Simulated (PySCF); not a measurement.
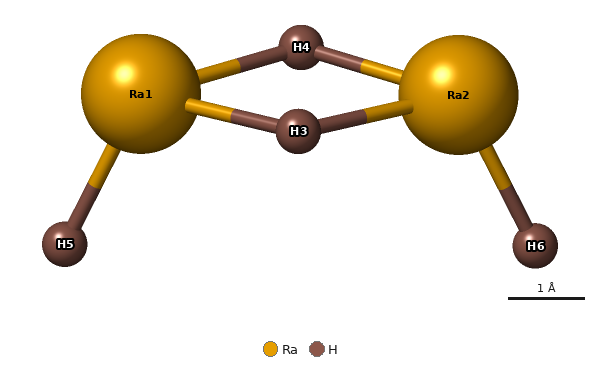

The input geometry (ball-and-stick view, seen at a tilt; atoms are numbered from 1 in the order of the input). Sticks mark near contacts. Bond lengths as drawn: H–Ra 2.38 to 2.57 Å.

# Single-point calculation of Ra₂H₄

The run: single-point calculation of Ra₂H₄ (Ra2(H)2(H)2). Method and program: RKS PBE0, Ra CRENBL with ECP78, H def2-SVP; non-relativistic Hamiltonian with a scalar-relativistic core potential; density fitting (PySCF 2.14.0).

## Input
```python
mol = gto.M(atom='''
Ra    -0.00000     0.57835     2.10200
Ra     0.00000     0.57835    -2.10200
H      1.46930     0.64925     0.00000
H     -1.46930     0.64925    -0.00000
H     -0.00000    -1.57668     3.11552
H      0.00000    -1.57668    -3.11552''',
    basis={'Ra': 'CRENBL', 'H': 'def2-SVP'},
    ecp={'Ra': 'CRENBL'},
    charge=0, spin=0)
mf = dft.RKS(mol, xc='PBE0')
mf.grids.atom_grid = (75, 302)  # f atoms: at least (60, 302), unpruned
mf = mf.density_fit()  # Ra AutoAux, H def2-universal-JKFIT
mf.conv_tol = 1e-08; mf.max_cycle = 55
mf.kernel(dm0)
```

The script is an equivalent of the set-up of the self-consistent field. The run itself was carried out by a driver, which started from the orbitals of the step before it where there was one and computed the further properties.

Command:
```bash
OMP_NUM_THREADS=2 python <driver script>
```

## Output
```
init E= -50.4842894701569
  HOMO = -0.178435610752137  LUMO = -0.0459714517857599  gap/eV = 3.60453
cycle= 1 E= -50.4850589690916  delta_E= -0.000769  |g|= 0.00604  |ddm|= 0.703
  HOMO = -0.181645896241589  LUMO = -0.046432588129506  gap/eV = 3.67934
cycle= 2 E= -50.4850844953047  delta_E= -2.55e-05  |g|= 0.0032  |ddm|= 0.0613
  HOMO = -0.180638291582315  LUMO = -0.0463354789594417  gap/eV = 3.65457
cycle= 3 E= -50.4850898414127  delta_E= -5.35e-06  |g|= 0.000858  |ddm|= 0.0293
  HOMO = -0.180678994770703  LUMO = -0.0462617596717865  gap/eV = 3.65768
cycle= 4 E= -50.4850901302296  delta_E= -2.89e-07  |g|= 0.000222  |ddm|= 0.00324
  HOMO = -0.180669669965702  LUMO = -0.0462549948291673  gap/eV = 3.65761
cycle= 5 E= -50.4850901543984  delta_E= -2.42e-08  |g|= 4.76e-05  |ddm|= 0.00143
  HOMO = -0.180677901299761  LUMO = -0.0462565949808829  gap/eV = 3.65779
cycle= 6 E= -50.4850901553586  delta_E= -9.6e-10  |g|= 1.15e-05  |ddm|= 0.00037
  HOMO = -0.180675246297219  LUMO = -0.0462571205876372  gap/eV = 3.65770
```

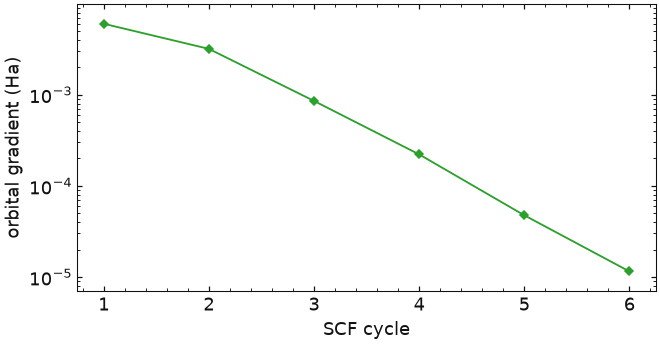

Convergence of the self-consistent field: orbital gradient against the SCF cycle. The residual falls at every step.

```
Extra cycle  E= -50.4850901553752  delta_E= -1.66e-11  |g|= 1.11e-05  |ddm|= 0.000149
converged SCF energy = -50.4850901553752
```

## Key numbers

| quantity | value |
| --- | --- |
| outcome | converged |
| total energy | −50.485090 hartree |
| HOMO | −4.92 eV |
| LUMO | −1.26 eV |
| largest force (length of the vector) | 0.026 eV/Å |
| dipole moment | 11.80 D |
| hardware | 2 threads of Arm Neoverse V1, 24 GiB of memory available, shared host |
| wall time | 3.5 s (CPU time 7 s) |
| peak memory | 1.2 GiB |
